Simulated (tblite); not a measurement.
**Geometry relaxation, with input and output: C5H9Cl2FSi**

System: C5H9Cl2FSi.
Method: GFN2-xTB geometry optimisation, gas phase (tblite 0.8.0).

It belongs to a series of runs on one base structure; here: H on Si replaced by vinyl.

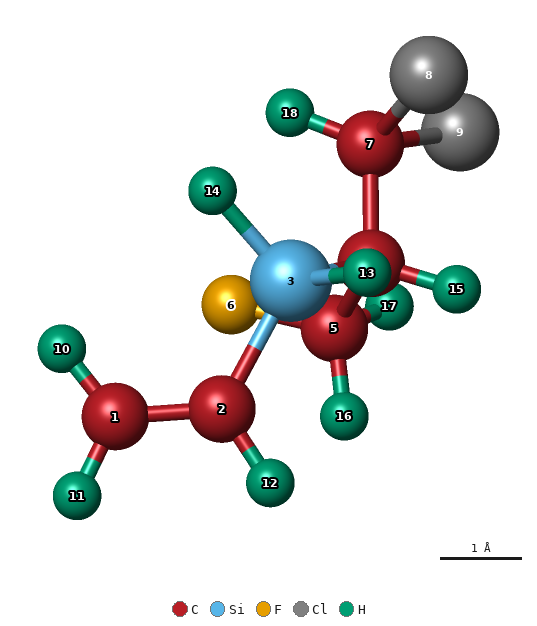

Fig. 1: The input geometry (ball-and-stick view, seen at a tilt; atoms are numbered from 1 in the order of the input). Bond lengths as drawn: C–C 1.32 to 1.52 Å, C–Cl 1.78 to 1.79 Å, C–F 1.37 Å, C–H 1.08 to 1.13 Å, C–Si 1.81 to 1.85 Å and H–Si 1.48 to 1.49 Å.

### Key numbers

- outcome: converged
- total energy: −838.5498 eV
- hardware: 1 CPU thread, shared host
- wall time: 0.96 s
- peak memory: 0.18 GiB

### Input file
```
{"job": {"kind": "relax", "xc": "GFN2-xTB", "basis": "xTB"}, "charge": 0, "multiplicity": 1}
C      2.943600     0.330100    -0.190300
C      1.996600     0.161500     0.713600
Si     0.574700    -0.916400     0.425800
C     -1.050700    -0.036000     0.304400
C     -0.985000     1.391700    -0.140100
F     -0.450300     1.547200    -1.390300
C     -1.940000    -0.813200    -0.647900
Cl    -2.108600    -2.440400     0.056600
Cl    -3.534400    -0.006200    -0.578100
H      2.935600    -0.124600    -1.165300
H      3.788200     0.988600     0.030000
H      2.090500     0.666100     1.689800
H      0.480500    -1.847700     1.569000
H      0.828800    -1.775100    -0.761000
H     -1.526800    -0.022100     1.324000
H     -0.455200     2.018600     0.604300
H     -2.045600     1.755000    -0.191700
H     -1.550500    -0.871000    -1.664600
```

The first line tells a small driver script what to run in tblite; the rest is the geometry in Å.

Launch command:
```bash
OMP_NUM_THREADS=1 python <driver script> task.json out
```

### The program's output
```
step      E/eV     max force
  0    -838.08793    2.504
  1    -838.25939    0.965
  2    -838.32542    0.706
  3    -838.39318    0.539
  4    -838.43422    0.582
  5    -838.45113    0.334
  6    -838.46168    0.283
  7    -838.47026    0.249
  8    -838.47845    0.247
  9    -838.48351    0.176
 10    -838.48754    0.160
 11    -838.49102    0.205
 12    -838.49483    0.208
 13    -838.49820    0.160
 14    -838.50079    0.123
 15    -838.50325    0.187
 16    -838.50608    0.239
 17    -838.50884    0.191
 18    -838.51116    0.099
 19    -838.51299    0.111
 20    -838.51450    0.109
 21    -838.51583    0.100
 22    -838.51703    0.092
 23    -838.51819    0.087
 24    -838.51949    0.112
 25    -838.52085    0.125
 26    -838.52200    0.079
 27    -838.52292    0.069
 28    -838.52389    0.080
 29    -838.52519    0.113
 30    -838.52683    0.112
 31    -838.52838    0.103
 32    -838.52959    0.073
 33    -838.53067    0.088
 34    -838.53195    0.105
 35    -838.53330    0.102
 36    -838.53428    0.084
 37    -838.53484    0.048
 38    -838.53528    0.057
 39    -838.53580    0.068
 40    -838.53644    0.092
 41    -838.53707    0.074
 42    -838.53750    0.040
 43    -838.53779    0.037
 44    -838.53805    0.047
 45    -838.53833    0.051
 46    -838.53857    0.032
 47    -838.53875    0.032
 48    -838.53891    0.036
 49    -838.53912    0.050
 50    -838.53943    0.055
 51    -838.53978    0.051
 52    -838.54006    0.044
 53    -838.54026    0.036
 54    -838.54046    0.037
 55    -838.54071    0.050
 56    -838.54100    0.055
 57    -838.54133    0.044
 58    -838.54168    0.040
 59    -838.54208    0.048
 60    -838.54254    0.054
 61    -838.54299    0.059
 62    -838.54338    0.047
 63    -838.54374    0.050
 64    -838.54412    0.054
 65    -838.54459    0.061
 66    -838.54515    0.071
 67    -838.54566    0.059
 68    -838.54604    0.048
 69    -838.54630    0.034
 70    -838.54653    0.035
 71    -838.54678    0.036
 72    -838.54703    0.037
 73    -838.54725    0.039
 74    -838.54746    0.033
 75    -838.54774    0.038
 76    -838.54812    0.038
 77    -838.54851    0.044
 78    -838.54879    0.037
 79    -838.54899    0.037
 80    -838.54917    0.036
 81    -838.54934    0.025
 82    -838.54948    0.020
 83    -838.54955    0.016
 84    -838.54960    0.017
 85    -838.54965    0.018
 86    -838.54969    0.018
 87    -838.54973    0.012
 88    -838.54975    0.012
 89    -838.54976    0.009
```

### Trajectory as extended XYZ (Å, eV, eV/Å), 6 of the 90 frames kept, from step=0 to step=89
```
18
Properties=species:S:1:pos:R:3:forces:R:3 step=0 energy=-838.08793
C     2.9436    0.3301   -0.1903    0.8010   0.7280   0.2100
C     1.9966    0.1615    0.7136    0.9450   1.1460   0.6660
Si    0.5747   -0.9164    0.4258    0.1110  -2.5000  -0.0950
C    -1.0507   -0.0360    0.3044   -0.8220   0.0390   0.3910
C    -0.9850    1.3917   -0.1401   -1.0350   1.0730   0.5000
F    -0.4503    1.5472   -1.3903    0.2430  -0.0430   0.2250
C    -1.9400   -0.8132   -0.6479   -0.2840   0.1940   1.2170
Cl   -2.1086   -2.4404    0.0566   -0.0550  -0.0050  -0.4340
Cl   -3.5344   -0.0062   -0.5781   -0.3840  -0.5030  -0.5530
H     2.9356   -0.1246   -1.1653   -0.0810  -0.0300   0.0710
H     3.7882    0.9886    0.0300   -0.1690  -0.3030  -0.2450
H     2.0905    0.6661    1.6898    0.0200  -0.2000  -0.5610
H     0.4805   -1.8477    1.5690   -0.0520   0.0880  -0.0260
H     0.8288   -1.7751   -0.7610   -0.1300   0.3300   0.1460
H    -1.5268   -0.0221    1.3240    0.2450  -0.0420  -0.8850
H    -0.4552    2.0186    0.6043    0.1380  -0.1920  -0.5820
H    -2.0456    1.7550   -0.1917    0.7760   0.2130  -0.1380
H    -1.5505   -0.8710   -1.6646   -0.2680   0.0050   0.0900
18
Properties=species:S:1:pos:R:3:forces:R:3 step=18 energy=-838.51116
C     2.9870    0.3913   -0.1838   -0.0350  -0.0110   0.0500
C     2.0204    0.1980    0.7018   -0.0510  -0.0620   0.0130
Si    0.5774   -0.9856    0.4440    0.0180  -0.0730   0.0060
C    -1.1144   -0.0381    0.3509    0.0610  -0.0710   0.0180
C    -0.9694    1.4001   -0.1210    0.0290  -0.0900   0.0280
F    -0.3437    1.4380   -1.3455   -0.0140   0.0170   0.0390
C    -2.0195   -0.8144   -0.5735   -0.0090   0.0330  -0.0050
Cl   -2.1215   -2.5003   -0.0379    0.0150  -0.0080  -0.0050
Cl   -3.6810   -0.1529   -0.6458    0.0290   0.0240   0.0320
H     2.9878   -0.1062   -1.1399   -0.0120   0.0520   0.0120
H     3.8165    1.0531    0.0109    0.0280  -0.0030  -0.0350
H     2.0989    0.7048    1.6574   -0.0630   0.0440  -0.0290
H     0.4679   -1.8923    1.5940    0.0110   0.0420  -0.0380
H     0.7755   -1.7208   -0.8075   -0.0190   0.0550   0.0250
H    -1.5688   -0.0026    1.3436   -0.0050  -0.0110  -0.0020
H    -0.3404    1.9624    0.5764   -0.0240   0.0440  -0.0640
H    -1.9435    1.8907   -0.2395    0.0870   0.0070  -0.0440
H    -1.6381   -0.8189   -1.5964   -0.0450   0.0100   0.0000
18
Properties=species:S:1:pos:R:3:forces:R:3 step=36 energy=-838.53428
C     2.9369    0.4269   -0.1510    0.0160   0.0070   0.0060
C     1.9553    0.2207    0.7133    0.0100  -0.0420  -0.0050
Si    0.5792   -1.0288    0.4234    0.0090  -0.0190   0.0130
C    -1.0940   -0.0634    0.3618    0.0270  -0.0100   0.0150
C    -0.8872    1.3522   -0.1501   -0.0100  -0.0070  -0.0100
F    -0.2081    1.3222   -1.3467    0.0200   0.0000   0.0000
C    -2.0486   -0.8007   -0.5411   -0.0260   0.0760  -0.0250
Cl   -2.1287   -2.5106   -0.0977    0.0070  -0.0270   0.0300
Cl   -3.7061   -0.1226   -0.4851    0.0170   0.0020   0.0310
H     2.9771   -0.1015   -1.0882    0.0210   0.0010  -0.0110
H     3.7362    1.1274    0.0297    0.0200   0.0470   0.0060
H     1.9643    0.7776    1.6440   -0.0180  -0.0170  -0.0090
H     0.5072   -1.9544    1.5565   -0.0250  -0.0190  -0.0280
H     0.7679   -1.6989   -0.8621    0.0140   0.0030   0.0270
H    -1.5224    0.0030    1.3627   -0.0290   0.0060   0.0110
H    -0.2766    1.9343    0.5457   -0.0010   0.0020  -0.0270
H    -1.8324    1.8677   -0.3442   -0.0420   0.0280   0.0080
H    -1.7286   -0.7447   -1.5824   -0.0100  -0.0320  -0.0310
18
Properties=species:S:1:pos:R:3:forces:R:3 step=53 energy=-838.54026
C     2.9382    0.4493   -0.1306    0.0090   0.0060   0.0160
C     1.9501    0.2007    0.7155   -0.0030  -0.0040  -0.0050
Si    0.5850   -1.0561    0.4051   -0.0130   0.0110  -0.0110
C    -1.0757   -0.0649    0.3503    0.0040  -0.0010  -0.0040
C    -0.8665    1.3446   -0.1788    0.0050   0.0010   0.0060
F    -0.1803    1.3054   -1.3713   -0.0240  -0.0230  -0.0130
C    -2.0640   -0.7943   -0.5227   -0.0170   0.0170  -0.0020
Cl   -2.1413   -2.5048   -0.0732    0.0000  -0.0180   0.0090
Cl   -3.7111   -0.1038   -0.3970   -0.0090   0.0060   0.0060
H     3.0300   -0.0754   -1.0669   -0.0140   0.0050   0.0100
H     3.6960    1.1904    0.0701    0.0320   0.0060  -0.0020
H     1.9210    0.7649    1.6416   -0.0130  -0.0210   0.0100
H     0.4710   -2.0022    1.5174    0.0260   0.0020  -0.0110
H     0.7837   -1.7124   -0.8845    0.0000  -0.0030  -0.0020
H    -1.4878    0.0160    1.3585    0.0010   0.0130  -0.0120
H    -0.2573    1.9354    0.5095    0.0060   0.0090   0.0120
H    -1.8128    1.8590   -0.3778   -0.0010   0.0060  -0.0080
H    -1.7870   -0.7454   -1.5770    0.0110  -0.0120  -0.0010
18
Properties=species:S:1:pos:R:3:forces:R:3 step=71 energy=-838.54678
C     2.9628    0.4919   -0.0543   -0.0060   0.0070  -0.0010
C     1.9409    0.1825    0.7280   -0.0090  -0.0120   0.0180
Si    0.5919   -1.0662    0.3291   -0.0300   0.0130   0.0020
C    -1.0621   -0.0603    0.3259    0.0230  -0.0020   0.0120
C    -0.8503    1.3296   -0.2534   -0.0040  -0.0130  -0.0020
F    -0.2299    1.2351   -1.4786   -0.0040  -0.0080  -0.0110
C    -2.1078   -0.7958   -0.4720    0.0150   0.0020   0.0040
Cl   -2.1840   -2.4924    0.0292   -0.0060  -0.0210   0.0010
Cl   -3.7347   -0.0754   -0.2744    0.0000   0.0080   0.0000
H     3.0939    0.0398   -1.0224   -0.0020  -0.0170  -0.0090
H     3.7082    1.2166    0.2337    0.0290   0.0150  -0.0140
H     1.8714    0.6783    1.6906    0.0060   0.0060   0.0220
H     0.5143   -2.0480    1.4122   -0.0160  -0.0140  -0.0010
H     0.7680   -1.6899   -0.9788    0.0120   0.0250  -0.0140
H    -1.4211    0.0562    1.3503    0.0060   0.0150   0.0070
H    -0.1906    1.9251    0.3835   -0.0050  -0.0080  -0.0010
H    -1.7921    1.8627   -0.4198   -0.0150   0.0000  -0.0030
H    -1.8875   -0.7836   -1.5404    0.0040   0.0040  -0.0110
18
Properties=species:S:1:pos:R:3:forces:R:3 step=89 energy=-838.54976
C     2.9701    0.4999   -0.0183   -0.0020  -0.0010   0.0030
C     1.9495    0.1743    0.7601   -0.0050  -0.0020  -0.0020
Si    0.5988   -1.0566    0.3087   -0.0070   0.0040   0.0010
C    -1.0559   -0.0563    0.3241    0.0010   0.0020  -0.0010
C    -0.8561    1.3198   -0.2911    0.0000  -0.0010  -0.0030
F    -0.2777    1.1932   -1.5339    0.0060   0.0020  -0.0040
C    -2.1178   -0.8001   -0.4451    0.0000   0.0020   0.0020
Cl   -2.2065   -2.4904    0.0749    0.0070  -0.0020   0.0050
Cl   -3.7361   -0.0613   -0.2342    0.0040  -0.0030  -0.0020
H     3.0931    0.0687   -0.9976   -0.0020   0.0020   0.0010
H     3.7242    1.2121    0.2811    0.0030  -0.0020  -0.0020
H     1.8845    0.6418    1.7375   -0.0010  -0.0020  -0.0030
H     0.5104   -2.0872    1.3441   -0.0010  -0.0030   0.0000
H     0.7897   -1.6112   -1.0286    0.0030   0.0010  -0.0010
H    -1.3944    0.0832    1.3527    0.0010   0.0040  -0.0010
H    -0.1718    1.9248    0.3097   -0.0020  -0.0030   0.0050
H    -1.8006    1.8544   -0.4387   -0.0030   0.0000   0.0010
H    -1.9121   -0.8029   -1.5170   -0.0040   0.0020   0.0010
```

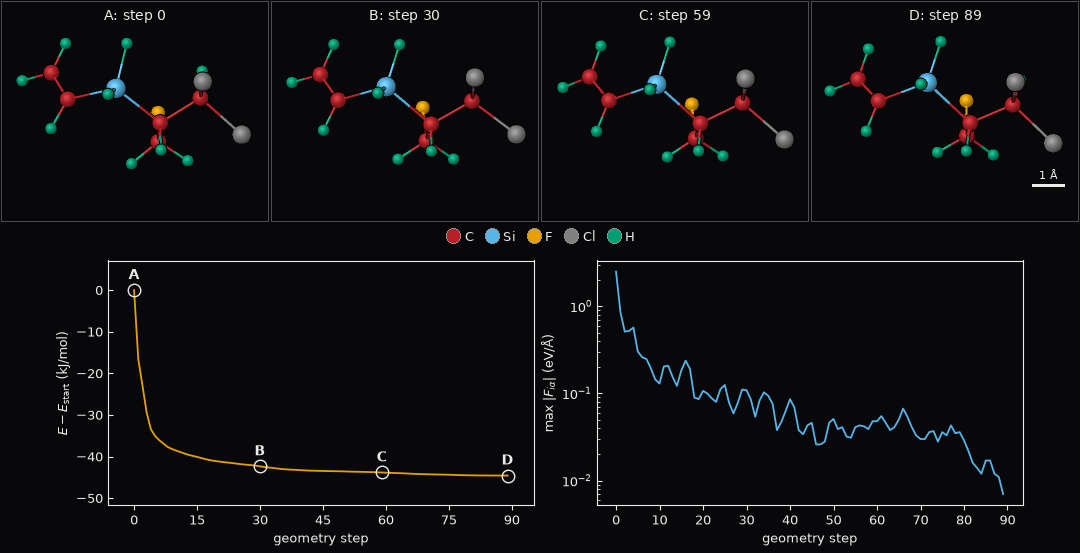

Fig. 2: Frames of the relaxation (ball-and-stick view, seen at a tilt) above the curves, on which the letters mark them (steps are counted from 0).

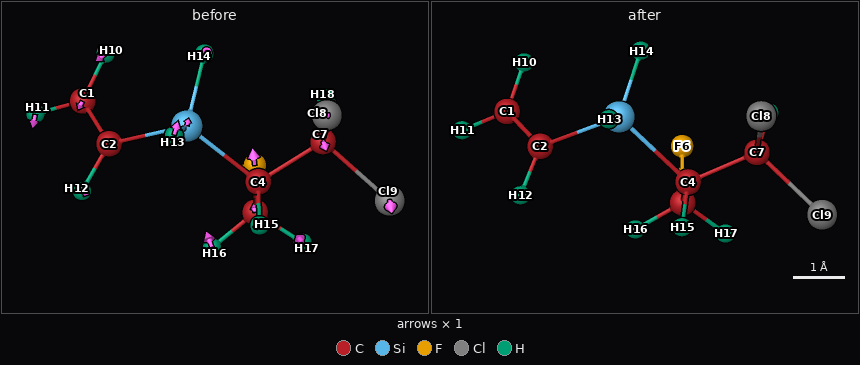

Fig. 3: Before (left) and after (right) the relaxation, at one scale (ball-and-stick view, seen at a tilt). The pink arrows give the displacements, at true length. After 89 geometry steps the energy has fallen by 44.6 kJ/mol. Largest force component: 2.5 eV/Å at the start, 0.007 eV/Å at the end. The largest moves after the best rigid fit, 0.42 Å, are those of F6, Cl9 and H16. Largest moves by element: H 0.42 Å, Cl 0.41 Å, F 0.41 Å, C 0.27 Å, Si 0.19 Å. Among the contacts that change: Si3–C4 1.853 → 1.934 Å, C2–Si3 1.807 → 1.882 Å, C4–H15 1.125 → 1.092 Å, C5–H17 1.122 → 1.095 Å. Among the angles that change: C2–Si3–C4 114.7° → 105.9°, H13–Si3–H14 105.3° → 112.9°, C4–C7–Cl9 105.5° → 111.9°. (Atoms are counted from 1 in the order of the input.)

Hardware: one thread of Arm Neoverse V1. The machine was shared with other jobs.
